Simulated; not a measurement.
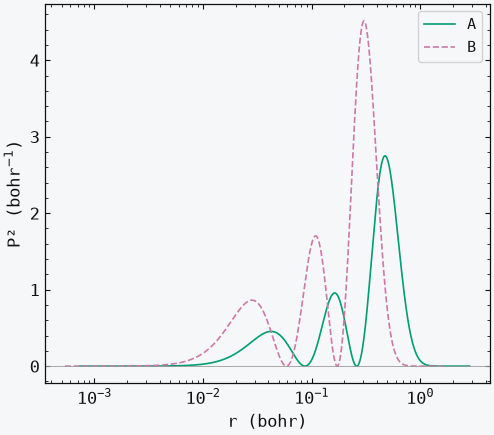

Two nuclei with the same 49 electrons, [Kr] 4d10 4f3 (high spin), were computed: Pu⁴⁵⁺; Tm²⁰⁺. Theory: scalar-relativistic Kohn-Sham, PBEsol, spin-polarised, spherical densities, finite nucleus (computed with the in-house radial solver).

The plot shows P² of the 4p down orbital in both runs (large components where relativistic).

> Assign A and B.

A is Tm²⁰⁺ (⟨r⟩ = 0.504 bohr, eigenvalue −840.0 eV); B is Pu⁴⁵⁺ (⟨r⟩ = 0.313 bohr, eigenvalue −2903 eV). The larger nuclear charge pulls the orbital in.

Cost: two timed runs behind this took 0.27 s of wall time each, on one thread (processor not recorded).
